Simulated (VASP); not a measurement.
# Run report: Al, geometry relaxation

System: Al (Fm-3m, 1 atom in the cell).
Method: Kohn-Sham DFT of a periodic cell, PBE, VASP PAW PBE potentials, recommended, no spin polarisation (VASP 6.6.1).

The structure was built on a prototype by a generator; it need not be a known phase.

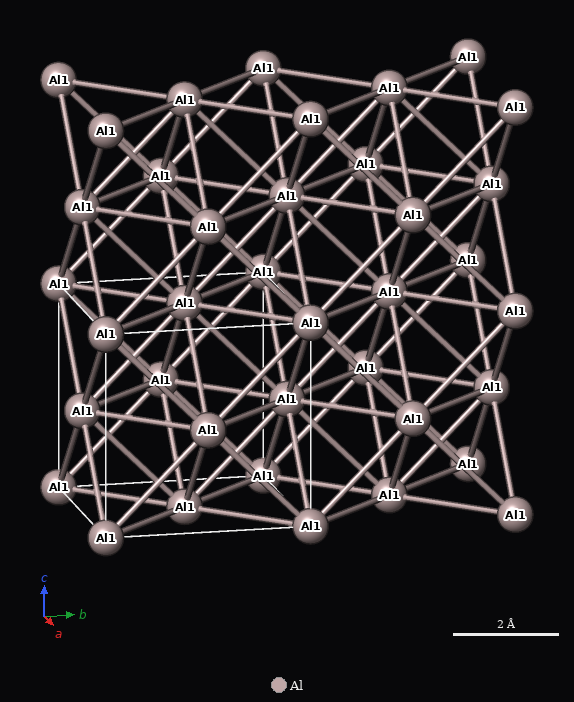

The starting structure (ball-and-stick view of the cell 4 times as large as that of the calculation, set on its symmetry axes, repeated 1 × 2 × 2, seen slightly off an axis; atoms are numbered from 1 in the order of the input).

Results in brief

| quantity | value |
| --- | --- |
| outcome | converged |
| space group (tolerance 0.01 Å) | Fm-3m (225) |
| electrons treated | 3 |
| free energy | −3.7301 eV |
| Fermi energy | 7.995 eV |
| gap on the k-point mesh | none (metallic) |
| pressure | −0.01 GPa |
| final volume | 16.52 Å³ |
| largest force (length of the vector) at the end | under 0.001 eV/Å |
| final cell | a = 2.858 Å, b = 2.858 Å, c = 2.858 Å, α = 60.00°, β = 60.00°, γ = 60.00° |
| hardware | 1 thread of Intel Xeon (Granite Rapids), 176 GiB of memory available, shared host |
| wall time | 2.2 s |
| peak memory | 0.1 GiB |

INCAR
```
SYSTEM = Al
PREC = Accurate ; ENCUT = 230
EDIFF = 1E-6 ; ISMEAR = 1
SIGMA = 0.1 ; LREAL = .FALSE.
LASPH = .TRUE. ; NELM = 120
ALGO = Normal ; ISIF = 3
LWAVE = .FALSE. ; LCHARG = .FALSE.
GGA = PE ; IBRION = 2
NSW = 60 ; EDIFFG = -0.005
```

KPOINTS
```
regular mesh
0
G
  18 18 18
  0 0 0
```

POSCAR
```
Al
1.0
    0.0000000000      2.0100000000      2.0100000000
    2.0100000000      0.0000000000      2.0100000000
    2.0100000000      2.0100000000      0.0000000000
Al
1
Direct
    0.0000000000      0.0000000000      0.0000000000
```

Command:
```bash
cat potpaw_PBE.64/Al/POTCAR > POTCAR
mpirun -np 1 vasp_std > vasp.out
```

OSZICAR
```
N       E                     dE             d eps       ncg     rms          rms(c)
DAV:   1    -0.303970181896E+01   -0.30397E+01   -0.56697E+02  2475   0.155E+02
DAV:   2    -0.374895963869E+01   -0.70926E+00   -0.66922E+00  2715   0.177E+01
DAV:   3    -0.375182880307E+01   -0.28692E-02   -0.28667E-02  2450   0.114E+00
DAV:   4    -0.375183167921E+01   -0.28761E-05   -0.28765E-05  2640   0.352E-02
DAV:   5    -0.375183168436E+01   -0.51435E-08   -0.46039E-08  2445   0.109E-03    0.171E+00
DAV:   6    -0.373875948942E+01    0.13072E-01   -0.14242E-03  2265   0.239E-01    0.972E-01
DAV:   7    -0.372901613096E+01    0.97434E-02   -0.43785E-03  2360   0.403E-01    0.192E-01
DAV:   8    -0.372900025791E+01    0.15873E-04   -0.16496E-05  2375   0.380E-02    0.367E-02
DAV:   9    -0.372899769986E+01    0.25580E-05   -0.12252E-06  2340   0.688E-03    0.665E-04
DAV:  10    -0.372899756954E+01    0.13032E-06   -0.49103E-09  1230   0.668E-04
   1 F= -.37289976E+01 E0= -.37287538E+01  d E =-.372900E+01
       N       E                     dE             d eps       ncg     rms          rms(c)
DAV:   1    -0.373020915413E+01   -0.12115E-02   -0.17222E-02  2455   0.794E-01    0.117E-01
DAV:   2    -0.373012912750E+01    0.80027E-04   -0.11624E-04  2095   0.793E-02    0.421E-02
DAV:   3    -0.373007557679E+01    0.53551E-04   -0.13088E-05  2525   0.205E-02    0.171E-02
DAV:   4    -0.373006855325E+01    0.70235E-05   -0.25153E-06  2300   0.893E-03    0.913E-03
DAV:   5    -0.373006843746E+01    0.11580E-06   -0.13953E-08  1090   0.102E-03
   2 F= -.37300684E+01 E0= -.37298404E+01  d E =-.107087E-02
       N       E                     dE             d eps       ncg     rms          rms(c)
DAV:   1    -0.373008731773E+01   -0.18764E-04   -0.22547E-04  2455   0.909E-02    0.133E-02
DAV:   2    -0.373008648890E+01    0.82883E-06   -0.14988E-06  1900   0.902E-03
   3 F= -.37300865E+01 E0= -.37298538E+01  d E =-.108892E-02
```

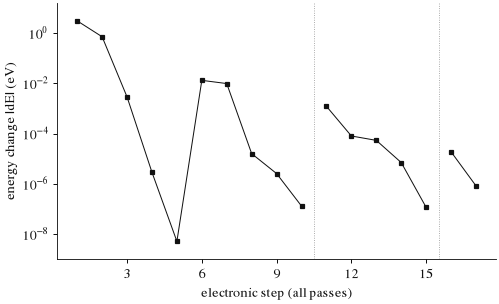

Convergence of the self-consistent field: energy change |dE| against the electronic step. Each stretch between dotted lines is the SCF of one geometry step of a relaxation. The 3 ionic steps take 2 to 10 electronic steps each. The density is held fixed in the first few steps, and dE rises again when its update begins.

Parts of OUTCAR
```
SYSTEM = Al
   PREC = Accurate
   ENCUT = 230
   EDIFF = 1E-6
   ISMEAR = 1
   LREAL = .FALSE.
   LASPH = .TRUE.
   NELM = 120
   ISIF = 3
   GGA = PE
   IBRION = 2
   NSW = 60
   EDIFFG = -0.005

 ion  position               nearest neighbor table
   1  0.000  0.000  0.000-

  LATTYP: Found a face centered cubic cell.
 ALAT       =     4.0200000000

  Lattice vectors:

 A1 = (   0.0000000000,   2.0100000000,   2.0100000000)
 A2 = (   2.0100000000,   0.0000000000,   2.0100000000)
 A3 = (   2.0100000000,   2.0100000000,   0.0000000000)

Analysis of symmetry for initial positions (statically):
=====================================================================
 Subroutine PRICEL returns:
 Original cell was already a primitive cell.

 Routine SETGRP: Setting up the symmetry group for a
 face centered cubic supercell.

 Subroutine GETGRP returns: Found 48 space group operations
 (whereof 48 operations were pure point group operations)
 out of a pool of 48 trial point group operations.

The static configuration has the point symmetry O_h .

Analysis of symmetry for dynamics (positions and initial velocities):
=====================================================================
 Subroutine PRICEL returns:
 Original cell was already a primitive cell.

 Routine SETGRP: Setting up the symmetry group for a
 face centered cubic supercell.

 Subroutine GETGRP returns: Found 48 space group operations
 (whereof 48 operations were pure point group operations)
 out of a pool of 48 trial point group operations.

The dynamic configuration has the point symmetry O_h .

 Subroutine INISYM returns: Found 48 space group operations
 (whereof 48 operations are pure point group operations),
 and found     1 'primitive' translations

----------------------------------------------------------------------------------------

                                     Primitive cell

  volume of cell :      16.2412

  direct lattice vectors                    reciprocal lattice vectors
     0.000000000  2.010000000  2.010000000    -0.248756219  0.248756219  0.248756219
     2.010000000  0.000000000  2.010000000     0.248756219 -0.248756219  0.248756219
     2.010000000  2.010000000  0.000000000     0.248756219  0.248756219 -0.248756219

  length of vectors
     2.842569260  2.842569260  2.842569260     0.430858410  0.430858410  0.430858410

  position of ions in fractional coordinates (direct lattice)
     0.000000000  0.000000000  0.000000000

  ion indices of the primitive-cell ions
   primitive index   ion index
                 1           1

----------------------------------------------------------------------------------------

 KPOINTS: regular mesh

Automatic generation of k-mesh.
 Grid dimensions read from file:
 generate k-points for:   18   18   18

 Generating k-lattice:

  Cartesian coordinates                     Fractional coordinates (reciprocal lattice)
    -0.013819790  0.013819790  0.013819790     0.055555556  0.000000000  0.000000000
     0.013819790 -0.013819790  0.013819790     0.000000000  0.055555556  0.000000000
     0.013819790  0.013819790 -0.013819790     0.000000000  0.000000000  0.055555556

  Length of vectors
     0.023936578  0.023936578  0.023936578

  Shift w.r.t. Gamma in fractional coordinates (k-lattice)
     0.000000000  0.000000000  0.000000000

 Subroutine IBZKPT returns following result:
 ===========================================

 Found    195 irreducible k-points:

 Following reciprocal coordinates:
            Coordinates               Weight
  0.000000  0.000000  0.000000      1.000000
  0.055556  0.000000  0.000000      8.000000
  0.111111  0.000000  0.000000      8.000000
  0.166667  0.000000  0.000000      8.000000
  0.222222  0.000000  0.000000      8.000000
  0.277778  0.000000  0.000000      8.000000
  0.333333  0.000000  0.000000      8.000000
  0.388889  0.000000  0.000000      8.000000
  0.444444  0.000000  0.000000      8.000000
  0.500000  0.000000  0.000000      4.000000
  0.055556  0.055556  0.000000      6.000000
  0.111111  0.055556  0.000000     24.000000
  0.166667  0.055556  0.000000     24.000000
  0.222222  0.055556  0.000000     24.000000
  0.277778  0.055556  0.000000     24.000000
  0.333333  0.055556  0.000000     24.000000
  0.388889  0.055556  0.000000     24.000000
  0.444444  0.055556  0.000000     24.000000
  0.500000  0.055556  0.000000     24.000000
 -0.444444  0.055556  0.000000     24.000000
 -0.388889  0.055556  0.000000     24.000000
 -0.333333  0.055556  0.000000     24.000000
 -0.277778  0.055556  0.000000     24.000000
 -0.222222  0.055556  0.000000     24.000000
 [... further k-points ...]
   k-points           NKPTS =    195   k-points in BZ     NKDIM =    195   number of bands    NBANDS=      5
   number of dos      NEDOS =    301   number of ions     NIONS =      1
   total plane-waves  NPLWV =   2744
   dimension x,y,z NGX =    14 NGY =   14 NGZ =   14
   dimension x,y,z NGXF=    28 NGYF=   28 NGZF=   28
   ions per type =               1
   NGX,Y,Z   is equivalent  to a cutoff of   8.19,  8.19,  8.19 a.u.
   NGXF,Y,Z  is equivalent  to a cutoff of  16.38, 16.38, 16.38 a.u.
 SYSTEM =  Al
   PREC   = accura    normal or accurate (medium, high low for compatibility)
   ISTART =      0    job   : 0-new  1-cont  2-samecut
   ICHARG =      2    charge: 1-file 2-atom 10-const
   ISPIN  =      1    spin polarized calculation?
   LNONCOLLINEAR =      F non collinear calculations
   LSORBIT =      F    spin-orbit coupling
   LASPH  =      T    aspherical Exc in radial PAW
   ENCUT  =  230.0 eV  16.90 Ry    4.11 a.u.   3.52  3.52  3.52*2*pi/ulx,y,z
   NELM   =    120;   NELMIN=  2; NELMDL= -5     # of ELM steps
   EDIFF  = 0.1E-05   stopping-criterion for ELM
   LREAL  =      F    real-space projection
   EDIFFG = -.5E-02   stopping-criterion for IOM
   NSW    =     60    number of steps for IOM
   IBRION =      2    ionic relax: 0-MD 1-quasi-New 2-CG
   NFREE  =      1    steps in history (QN), initial steepest desc. (CG)
   ISIF   =      3    stress and relaxation
   ISYM   =      2    0-nonsym 1-usesym 2-fastsym
   POTIM  = 0.5000    time-step for ionic-motion
   TEBEG  =    0.0;   TEEND  =   0.0 temperature during run
   PSTRESS=    0.0 pullay stress
   NELECT =       3.0000    total number of electrons
   NUPDOWN=      -1.0000    fix difference up-down
   EMIN   =  10.00;   EMAX   =-10.00  energy-range for DOS
   EFERMI =   0.00;   METHOD = LEGACY
   ISMEAR =     1;   SIGMA  =   0.10  broadening in eV -4-tet -1-fermi 0-gaus
   EFERMI_NEDOS =   21; number of points for ismear=-14 and -15
   IALGO  =     38    algorithm
   IMIX   =      4    mixing-type and parameters
     AMIX     =   0.40;   BMIX     =  1.00
     AMIX_MAG =   1.60;   BMIX_MAG =  1.00
  volume/ion in A,a.u.               =      16.24       109.60
  Fermi-wavevector in a.u.,A,eV,Ry     =   0.932343  1.761873 11.827055  0.869264
  Thomas-Fermi vector in A             =   2.058931
   LORBIT       =      0    0 simple, 1 ext, 2 COOP (PROOUT), +10 PAW based schemes
   GGA     = PE    functional components
   LHFCALC =     F    Hartree Fock is set to
   AEXX    =    0.0000 exact exchange contribution
   IVDW    =     0    specifies the selected vdW correction
   LEPSILON=     F    determine dielectric tensor
   LRPA    =     F    only Hartree local field effects (RPA)
 conjugate gradient relaxation of ions
 non-spin polarized calculation
 Methfessel and Paxton  Order N= 1 SIGMA  =   0.10
  energy-cutoff  :      230.00
  volume of cell :       16.24
 maximum number of plane-waves:       138
   NGX =  7   NGY =  7   NGZ =  7

--------------------------------------- Ionic step        1  -------------------------------------------

 number of electron       3.0000000 magnetization

 Free energy of the ion-electron system (eV)
  ---------------------------------------------------
  ext. energy  EPLUGINS =         0.00000000
  ---------------------------------------------------
  free energy    TOTEN  =        -3.72899757 eV

  energy without entropy =       -3.72826620  energy(sigma->0) =       -3.72875378

------------------------ aborting loop because EDIFF is reached ----------------------------------------

  FORCE on cell =-STRESS in cart. coord.  units (eV):
  Direction    XX          YY          ZZ          XY          YZ          ZX
  --------------------------------------------------------------------------------------
  -------------------------------------------------------------------------------------
  Total        0.1309791      0.1309791      0.1309791      0.0000000      0.0000000      0.0000000
  in kB       12.9209516     12.9209516     12.9209516      0.0000000      0.0000000      0.0000000
  external PRESSURE =      12.9209516 kB  Pullay stress =       0.0000000 kB

 VOLUME and BASIS-vectors are now :
 -----------------------------------------------------------------------------
  energy-cutoff  :      230.00
  volume of cell :       16.24
      direct lattice vectors                 reciprocal lattice vectors
     0.000000000  2.010000000  2.010000000    -0.248756219  0.248756219  0.248756219
     2.010000000  0.000000000  2.010000000     0.248756219 -0.248756219  0.248756219
     2.010000000  2.010000000  0.000000000     0.248756219  0.248756219 -0.248756219

 POSITION                                       TOTAL-FORCE (eV/Angst)
 -----------------------------------------------------------------------------------
      0.00000      0.00000      0.00000        -0.000000      0.000000      0.000000
 -----------------------------------------------------------------------------------
    total drift:                               -0.000000      0.000000     -0.000000

  FREE ENERGIE OF THE ION-ELECTRON SYSTEM (eV)
  ---------------------------------------------------
  free  energy   TOTEN  =        -3.7289975695 eV

  energy  without entropy=       -3.7282661970  energy(sigma->0) =       -3.72875378

--------------------------------------- Ionic step        2  -------------------------------------------

 number of electron       3.0000000 magnetization

------------------------ aborting loop because EDIFF is reached ----------------------------------------

  FORCE on cell =-STRESS in cart. coord.  units (eV):
  Direction    XX          YY          ZZ          XY          YZ          ZX
  --------------------------------------------------------------------------------------
  -------------------------------------------------------------------------------------
  Total       -0.0161901     -0.0161901     -0.0161901     -0.0000000     -0.0000000      0.0000000
  in kB       -1.5672434     -1.5672434     -1.5672434     -0.0000000     -0.0000000      0.0000000
  external PRESSURE =      -1.5672434 kB  Pullay stress =       0.0000000 kB

 VOLUME and BASIS-vectors are now :
 -----------------------------------------------------------------------------
  energy-cutoff  :      230.00
  volume of cell :       16.55
      direct lattice vectors                 reciprocal lattice vectors
    -0.000000000  2.022700749  2.022700749    -0.247194253  0.247194253  0.247194253
     2.022700749  0.000000000  2.022700749     0.247194253 -0.247194253  0.247194253
     2.022700749  2.022700749  0.000000000     0.247194253  0.247194253 -0.247194253

 POSITION                                       TOTAL-FORCE (eV/Angst)
 -----------------------------------------------------------------------------------
      2.02270      0.00000      2.02270        -0.000000      0.000000      0.000000
 -----------------------------------------------------------------------------------
    total drift:                               -0.000000      0.000000     -0.000000

  FREE ENERGIE OF THE ION-ELECTRON SYSTEM (eV)
  ---------------------------------------------------
  free  energy   TOTEN  =        -3.7300684375 eV

  energy  without entropy=       -3.7293843260  energy(sigma->0) =       -3.72984040

--------------------------------------- Ionic step        3  -------------------------------------------

 number of electron       3.0000000 magnetization

 Free energy of the ion-electron system (eV)
  ---------------------------------------------------
  ext. energy  EPLUGINS =         0.00000000
  ---------------------------------------------------
  free energy    TOTEN  =        -3.73008649 eV

  energy without entropy =       -3.72938848  energy(sigma->0) =       -3.72985382

 E-fermi :   7.9948     XC(G=0): -10.1926     alpha+bet :-14.8623

 val. band max:        7.9871563376   @ k =  -0.2778   0.2778   0.0556
 cond. band min:       8.0004247071   @ k =  -0.2778   0.5000   0.2222
 fundamental gap:      0.0132683694
 Fermi energy:         7.9948223062

 k-point     1 :       0.0000    0.0000    0.0000
  band No.  band energies     occupation
      1      -3.1346      2.00000
      2      20.6863      0.00000
      3      20.6863      0.00000
      4      20.6863      0.00000
      5      22.0952      0.00000

 k-point     2 :       0.0556    0.0000    0.0000
  band No.  band energies     occupation
      1      -3.0507      2.00000
      2      19.1465      0.00000
      3      20.3568      0.00000
      4      20.3568      0.00000
      5      22.5572      0.00000

 k-point     3 :       0.1111    0.0000    0.0000
  band No.  band energies     occupation
      1      -2.7992      2.00000
      2      16.9057      0.00000
      3      19.8417      0.00000
      4      19.8417      0.00000
      5      22.7606      0.00000

 k-point     4 :       0.1667    0.0000    0.0000
  band No.  band energies     occupation
      1      -2.3813      2.00000
      2      14.6552      0.00000
      3      19.3851      0.00000
      4      19.3851      0.00000
      5      22.5986      0.00000

 k-point     5 :       0.2222    0.0000    0.0000
  band No.  band energies     occupation
      1      -1.7983      2.00000
      2      12.4882      0.00000
      3      19.0511      0.00000
      4      19.0512      0.00000
      5      22.4299      0.00000

 [... the levels of 18 k-points are left out ...]

 k-point    24 :      -0.2222    0.0556    0.0000
  band No.  band energies     occupation
      1      -1.4940      2.00000
      2      11.8472      0.00000
      3      17.3032      0.00000
      4      20.1683      0.00000
      5      21.9240      0.00000

 [... further k-points ...]

------------------------ aborting loop because EDIFF is reached ----------------------------------------

  FORCE on cell =-STRESS in cart. coord.  units (eV):
  Direction    XX          YY          ZZ          XY          YZ          ZX
  --------------------------------------------------------------------------------------
  -------------------------------------------------------------------------------------
  Total       -0.0012649     -0.0012649     -0.0012649     -0.0000000      0.0000000      0.0000000
  in kB       -0.1227097     -0.1227097     -0.1227097     -0.0000000      0.0000000      0.0000000
  external PRESSURE =      -0.1227097 kB  Pullay stress =       0.0000000 kB

 VOLUME and BASIS-vectors are now :
 -----------------------------------------------------------------------------
  energy-cutoff  :      230.00
  volume of cell :       16.52
      direct lattice vectors                 reciprocal lattice vectors
    -0.000000000  2.021256397  2.021256397    -0.247370893  0.247370893  0.247370893
     2.021256397  0.000000000  2.021256397     0.247370893 -0.247370893  0.247370893
     2.021256397  2.021256397  0.000000000     0.247370893  0.247370893 -0.247370893

 POSITION                                       TOTAL-FORCE (eV/Angst)
 -----------------------------------------------------------------------------------
      0.00000      0.00000      0.00000         0.000000      0.000000     -0.000000
 -----------------------------------------------------------------------------------
    total drift:                                0.000000     -0.000000     -0.000000

  FREE ENERGIE OF THE ION-ELECTRON SYSTEM (eV)
  ---------------------------------------------------
  free  energy   TOTEN  =        -3.7300864889 eV

  energy  without entropy=       -3.7293884781  energy(sigma->0) =       -3.72985382

 reached required accuracy - stopping structural energy minimisation
```

CONTCAR
```
Al
   1.00000000000000
    -0.0000000000000000    2.0212563972540920    2.0212563972540920
     2.0212563972540920    0.0000000000000000    2.0212563972540920
     2.0212563972540920    2.0212563972540920    0.0000000000000000
  Al
     1
Direct
     0.0000000000000000    0.0000000000000000    0.0000000000000000

  0.00000000E+00  0.00000000E+00  0.00000000E+00
```

Trajectory as extended XYZ (Å, eV, eV/Å), 3 frames, from step=0 to step=2
```
1
Lattice="0.0000 2.0100 2.0100 2.0100 0.0000 2.0100 2.0100 2.0100 0.0000" Properties=species:S:1:pos:R:3:forces:R:3 step=0 energy=-3.72900
Al    0.0000    0.0000    0.0000    0.0000   0.0000   0.0000
1
Lattice="-0.0000 2.0227 2.0227 2.0227 0.0000 2.0227 2.0227 2.0227 0.0000" Properties=species:S:1:pos:R:3:forces:R:3 step=1 energy=-3.73007
Al    2.0227    0.0000    2.0227    0.0000   0.0000   0.0000
1
Lattice="-0.0000 2.0213 2.0213 2.0213 0.0000 2.0213 2.0213 2.0213 0.0000" Properties=species:S:1:pos:R:3:forces:R:3 step=2 energy=-3.73009
Al    0.0000    0.0000    0.0000    0.0000   0.0000   0.0000
```
